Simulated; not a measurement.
**Molecular dynamics, with input and output: C2H4S2**

C2H4S2, set up with RKS r2SCAN, rpa/def2-SVP.

The geometry comes from this level: PBE0-D4/def2-TZVP.

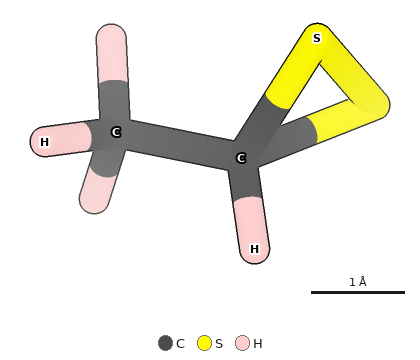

*The input geometry (stick view, seen at a tilt).*

Bond lengths as drawn: C–C 1.50 Å, C–H 1.09 Å, C–S 1.79 Å and S–S 2.07 Å.

## The input
```yaml
crystal:
  periodic: [false, false, false]
  atoms:
    - {symbol: C, position_ang: [-0.294045, 0.825938, -0.151771]}
    - {symbol: C, position_ang: [-0.061833, -0.632858, 0.099783]}
    - {symbol: S, position_ang: [1.233018, -1.118772, 1.240796]}
    - {symbol: S, position_ang: [1.246406, -1.468215, -0.797639]}
    - {symbol: H, position_ang: [0.655618, 1.354434, -0.236405]}
    - {symbol: H, position_ang: [-0.860591, 0.964144, -1.076373]}
    - {symbol: H, position_ang: [-0.871539, 1.263035, 0.667014]}
    - {symbol: H, position_ang: [-0.954833, -1.244708, 0.198793]}
basis:
  gaussian: {orbitals: def2-SVP}
hamiltonian: {xc: {name: r2SCAN}}
correlation: {method: rpa}
md: {timestep: 0.5 fs, n_steps: 50, ensemble: nvt_nose_hoover, temperature: 300, initial_velocities: maxwell_boltzmann, seed: 844}
```

Run as:
```bash
dft run in.yaml --threads 2 --pin off --events-out ev --progress --plain --max-ram 4352MiB
```

## What the program printed
```
Error: forces are implemented only for Hartree–Fock and Kohn–Sham states of molecules, for MP2, coupled cluster and FCI on these and for active spaces without a correction or with SC-NEVPT2: ask for no forces
```

## What the run reported

| quantity | value |
| --- | --- |
| outcome | refused by the program |
| hardware | 2 threads of Arm Neoverse V2, 23 GiB of memory available, shared host |

## Diagnosis

The program refused the input: “forces are implemented only for Hartree–Fock and Kohn–Sham states of molecules, for MP2, coupled cluster and FCI on these and for active spaces without a correction or with SC-NEVPT2: ask for no forces”

Timing: the run behind this (8 atoms in its input) lasted 0.05 s of wall time on 2 threads of Arm Neoverse V2. The machine was shared, and the program was a development build.
